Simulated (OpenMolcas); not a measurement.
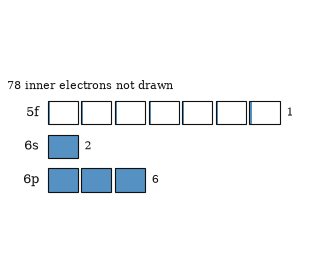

Figure 1. The outer shells of the leading configuration of the lowest level: a box for each of the 2l + 1 orbitals, shaded by the share of the shell that is filled, with the electron count at the right.

**Multiconfigurational calculation for Pa⁴⁺ complex**

System: Pa⁴⁺ with 6 ligands (Br; octahedron, 2.794 Å), embedded in Cs2NaYBr6 by model potentials and point charges, whose field is part of the energies.
Method: state-averaged CASSCF, active space 1 electron in the shell 5f, basis ANO-RCC-VDZP on the metal and ANO-RCC-VDZP on the ligands, DKH2 scalar Hamiltonian, spin-orbit coupling by RASSI with atomic mean-field integrals (OpenMolcas).

Input file:
```
&GATEWAY
Basis set
Pa.ANO-RCC-VDZP.
Pa1 0.0 0.0 0.0 Angstrom
End of basis
Basis set
Br.ANO-RCC-VDZP.
L1 2.794000 0.000000 0.000000 Angstrom
L2 0.000000 2.794000 0.000000 Angstrom
L3 0.000000 0.000000 2.794000 Angstrom
End of basis
Basis set
Na.EMB-AIMP.Al-Abdalla.7s4p.1s1p.ECP.Cs2NaYBr6.
PseudoCharge
* 3 symmetry-unique lattice sites within 7.6 angstrom
End of basis
Basis set
Cs.EMB-AIMP.Al-Abdalla.0s.0s.ECP.Cs2NaYBr6.
PseudoCharge
* 4 symmetry-unique lattice sites within 7.6 angstrom
End of basis
Basis set
Br.EMB-AIMP.Al-Abdalla.0s.0s.ECP.Cs2NaYBr6.
PseudoCharge
* 12 symmetry-unique lattice sites within 7.6 angstrom
End of basis
Symmetry
XYZ
AngMom=0.0 0.0 0.0
AMFI
RICD
XField
1570 Angstrom 0
* Evjen-weighted lattice charges
&SEWARD
&RASSCF
FileOrb=start.orb
Symmetry=2
Spin=2
nActEl=1 0 0
Inactive=75 76
Ras2=0 7
CIRoot=7 7 1
SDav=7
CIMx=300
Iter=150 100
PrWF=0.3
OrbListing=Nothing
MaxOrb=0
LevShft=1.0
>>> COPY $Project.JobIph JOB001
&RASSI
NrOfJobIphs=1 7
1 2 3 4 5 6 7
IphNames
JOB001
EJob
SpinOrbit
DIPRint=1.0
SOCoupling=1000.0
Subsets=2
Property=9
'ANGMOM' 1 'ANGMOM' 2 'ANGMOM' 3 'MLTPL  1' 1 'MLTPL  1' 2 'MLTPL  1' 3
'AMFI' 1 'AMFI' 2 'AMFI' 3
SOProperty=3
'ANGMOM' 1 'ANGMOM' 2 'ANGMOM' 3
```

The file start.orb holds starting orbitals from an earlier step. A driver script formed the levels outside the program, from RASSI's spin-orbit matrix and the active-space energies, averaged over the components of each term or state.

Hardware: 1 thread of Arm Neoverse V2, 24 GiB of memory available, shared host.

Launched with:
```bash
OMP_NUM_THREADS=1 MOLCAS_MEM=2457 MOLCAS_PROJECT=a pymolcas a.inp > a.log  # once for each step of the input, in one work folder
```

Log (extracts):
```
--- SEWARD ---
Basis set label: PA.ANO-RCC...8S7P5D3F1G.

      Electronic valence basis set:
      ------------------
      Associated Effective Charge  91.000000 au
      Associated Actual Charge     91.000000 au
      Nuclear Model: Point charge

      Shell  nPrim  nBasis  Cartesian Spherical Contaminant
         s      27       8        X
         p      24       7        X
         d      18       5                 X
         f      14       3                 X
         g       6       1                 X
                  Relativistic Douglas-Kroll-Hess integrals:
                    - DKH order of Hamiltonian: 2
                    - DKH order of Properties : 0
                  Atomic mean-field integrals
--- RASSCF ---
Wave function specifications:
      -----------------------------

      Number of closed shell electrons         302
      Number of electrons in active shells       1
      Max number of holes in RAS1 space          0
      Max nr of electrons in RAS3 space          0
      Number of inactive orbitals              151
      Number of active orbitals                  7
      Number of secondary orbitals             112
      Spin quantum number                      0.5
      State symmetry                             2
Orbital specifications:
      -----------------------

      Symmetry species                           1   2
                                                ag  au
      Frozen orbitals                            0   0
      Inactive orbitals                         75  76
      Active orbitals                            0   7
      RAS1 orbitals                              0   0
      RAS2 orbitals                              0   7
      RAS3 orbitals                              0   0
      Secondary orbitals                        60  52
      Deleted orbitals                           0   0
      Number of basis functions                135 135
      Number of CSFs                             7
      Number of root(s) required                 7
      Iter CI   SX   CI       RASSCF       Energy    max ROT     max BLB   max BLB  Level Ln srch  Step   QN
          iter iter root      energy       change     param      element    value   shift minimum  type update
 Nr of preliminary CI iterations:   1
      Total energies have been shifted. Add               -42000.00 au
        1   1   16    0  -804.00352552    0.00E+00  -8.83E-02   70  87 1  3.06E-01*  0.93   0.00    SX    NO
        2   1   16    0  -804.59285921   -5.89E-01* -7.34E-02   70  87 1  2.03E-01*  0.67   0.00    SX    NO
        3   1   15    0  -804.77590299   -1.83E-01* -3.61E-02   70  87 1  9.51E-02*  0.61   0.00    SX    NO
        4   1   15    0  -804.81644082   -4.05E-02* -1.53E-02   70  87 1  4.15E-02*  0.64   0.00    SX    NO
        5   1   14    0  -804.82658170   -1.01E-02* -1.57E-02   70  87 1  2.09E-02*  0.65   2.16    LS   YES
        6   1   13    0  -804.83067812   -4.10E-03*  3.63E-03   29  91 2 -6.42E-03*  0.66   1.13    QN   YES
        7   1   13    0  -804.83122153   -5.43E-04*  2.10E-03   29  91 2 -2.84E-03*  0.66   1.59    LS   YES
        8   1   12    0  -804.83130772   -8.62E-05* -1.16E-03   21  95 2 -2.11E-03*  0.66   1.02    QN   YES
        9   1   11    0  -804.83136958   -6.19E-05* -6.96E-04   70  87 1 -9.99E-04*  0.66   1.60    LS   YES
       10   1   11    0  -804.83137971   -1.01E-05* -4.72E-04   16  91 1  9.38E-04*  0.66   1.00    QN   YES
       11   1   10    0  -804.83138826   -8.55E-06* -3.54E-04   71  80 2  3.80E-04*  0.66   1.75    LS   YES
       12   1   10    0  -804.83139019   -1.92E-06* -1.19E-04   18  93 1 -5.46E-04*  0.66   1.00    QN   YES
       13   1    9    0  -804.83139104   -8.50E-07*  1.32E-04   70  87 1 -1.67E-04*  0.66   1.47    QN   YES
       14   1    7    0  -804.83139127   -2.31E-07* -2.22E-05   20  95 1  4.32E-05   0.66   1.12    QN   YES
       15   1    7    0  -804.83139128   -1.42E-08* -1.05E-05   20  95 1  1.79E-05   0.66   1.39    QN   YES
       16   1    6    0  -804.83139128   -3.58E-09  -2.77E-06   71 121 2 -4.49E-06   0.66   1.14    QN   YES
      Convergence after 16 iterations
       17   1    6    0  -804.83139128   -2.91E-10  -2.77E-06   71  80 2 -2.69E-06   0.66   1.14    QN   YES
      Natural orbitals and occupation numbers for root  1
      sym 2:   0.000000   1.000000   0.000000  -0.000000   0.000000  -0.000000   0.000000
      Natural orbitals and occupation numbers for root  2
      sym 2:  -0.000000  -0.000000  -0.000000  -0.000000   1.000000   0.000000   0.000000
      Natural orbitals and occupation numbers for root  3
      sym 2:   0.000000   0.000000  -0.000000   0.000000  -0.000000  -0.000000   1.000000
::    RASSCF root number  1 Total energy: -42804.83901752
::    RASSCF root number  2 Total energy: -42804.83458776
::    RASSCF root number  3 Total energy: -42804.83458776
::    RASSCF root number  4 Total energy: -42804.83458776
::    RASSCF root number  5 Total energy: -42804.82565273
::    RASSCF root number  6 Total energy: -42804.82565273
::    RASSCF root number  7 Total energy: -42804.82565273
--- RASSI ---
SPIN-FREE ENERGIES:
  (Shifted by EMIN (a.u.) =     -42804.8390175189)

 SF State       Relative EMIN(au)   Rel lowest level(eV)    D:o, cm**(-1)

     1             0.0000000000        0.0000000000              0.0000
     2             0.0044297598        0.1205399057            972.2199
     3             0.0044297598        0.1205399057            972.2199
     4             0.0044297598        0.1205399057            972.2199
     5             0.0133647875        0.3636743947           2933.2318
     6             0.0133647875        0.3636743947           2933.2318
     7             0.0133647875        0.3636743947           2933.2318
     Dipole printing threshold changed to   1.00000000E+00
Eigenvalues of complex Hamiltonian:
   -----------------------------------
  (Shifted by EMIN (a.u.) =     -42804.8390175189)

 SO State       Relative EMIN(au)   Rel lowest level(eV)    D:o, cm**(-1)

     1            -0.0129114198        0.0000000000              0.0000
     2            -0.0129114198        0.0000000000              0.0000
     3            -0.0056349296        0.1980033849           1597.0050
     4            -0.0056349296        0.1980033849           1597.0050
     5            -0.0056349297        0.1980033827           1597.0050
     6            -0.0056349297        0.1980033827           1597.0050
     7             0.0135867225        0.7210511834           5815.6700
     8             0.0135867225        0.7210511834           5815.6700
     9             0.0200188919        0.8960794303           7227.3680
    10             0.0200188919        0.8960794303           7227.3680
    11             0.0200188921        0.8960794353           7227.3681
    12             0.0200188921        0.8960794353           7227.3681
    13             0.0239404144        1.0027894941           8088.0427
    14             0.0239404144        1.0027894941           8088.0427
Weights of the five most important spin-orbit-free states for each spin-orbit state.

 SO State  Total energy (au)           Spin-free states, spin, and weights
 -------------------------------------------------------------------------------------------------------
    1        -0.012911       1 0.5  0.5127    2 0.5  0.1624    3 0.5  0.1624    4 0.5  0.1624    6 0.5  0.0000
    2        -0.012911       1 0.5  0.5127    2 0.5  0.1624    3 0.5  0.1624    4 0.5  0.1624    6 0.5  0.0000
    3        -0.005635       7 0.5  0.3039    2 0.5  0.3026    4 0.5  0.2218    6 0.5  0.1156    5 0.5  0.0461
    4        -0.005635       7 0.5  0.3038    2 0.5  0.3026    4 0.5  0.2217    6 0.5  0.1157    5 0.5  0.0460
    5        -0.005635       3 0.5  0.3461    5 0.5  0.2643    6 0.5  0.1947    4 0.5  0.1346    2 0.5  0.0537
    6        -0.005635       3 0.5  0.3462    5 0.5  0.2643    6 0.5  0.1947    4 0.5  0.1346    2 0.5  0.0538
    7         0.013587       1 0.5  0.4873    3 0.5  0.1709    4 0.5  0.1709    2 0.5  0.1709    6 0.5  0.0000
    8         0.013587       1 0.5  0.4873    3 0.5  0.1709    4 0.5  0.1709    2 0.5  0.1709    6 0.5  0.0000
    9         0.020019       7 0.5  0.3533    2 0.5  0.2513    4 0.5  0.2096    6 0.5  0.1142    5 0.5  0.0670
   10         0.020019       7 0.5  0.3533    2 0.5  0.2513    4 0.5  0.2096    6 0.5  0.1142    5 0.5  0.0670
   11         0.020019       3 0.5  0.3057    5 0.5  0.2893    6 0.5  0.2422    4 0.5  0.1007    2 0.5  0.0591
   12         0.020019       3 0.5  0.3057    5 0.5  0.2893    6 0.5  0.2422    4 0.5  0.1007    2 0.5  0.0591
```

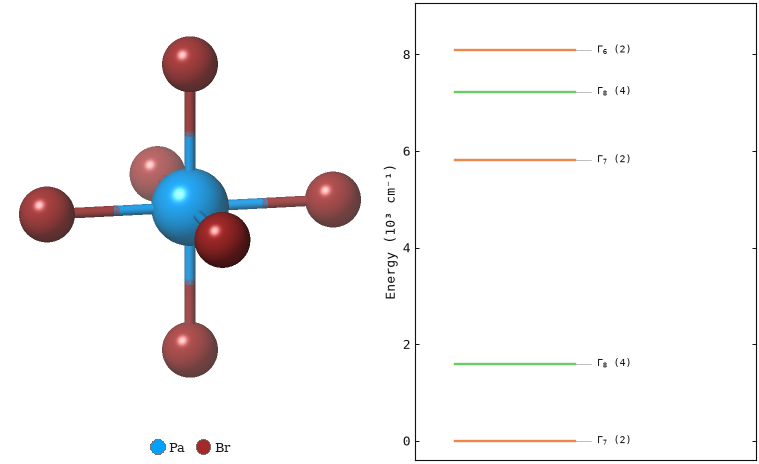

Figure 2. Pa⁴⁺ (5f) as a dopant in Cs₂NaYBr₆, a cluster with its 6 nearest Br⁻ at 2.794 Å (octahedron) embedded in model potentials and point charges; the geometry was set, not optimised, and its levels. Labels give the representation in O, Td, D4 or D3 as the site allows (double group for half-integer spin) where it could be assigned and, in brackets, the degeneracy; spin-free states, where drawn, share the zero of the spin-orbit levels. The ground level is Γ₇, a Kramers doublet, 100 % from states of spin multiplicity 2, effective J = 2.58, with |mJ| = 3/2 the largest share (83 %). Its principal g values are 1.26, 1.26 and 1.26, isotropic. The next level lies at 1,600 cm⁻¹ (Γ₈). The lowest J multiplet spreads over 1,600 cm⁻¹. The active orbitals hold 95 to 100 % metal character (Löwdin), and the Mulliken charge of the metal is +1.25.

Summary:

```tsv
quantity	value
outcome	converged
energy of the lowest spin-free term	−42804.83902 hartree
energy of the lowest spin-orbit level	−42804.85193 hartree
largest spread among components of a term	0.0 cm⁻¹
wall time	74 s
peak memory	1.3 GiB
```

Notes:

Caveats: covalent bonds, ligand orbitals missing from the active space; the geometry is set by hand, with no relaxation.
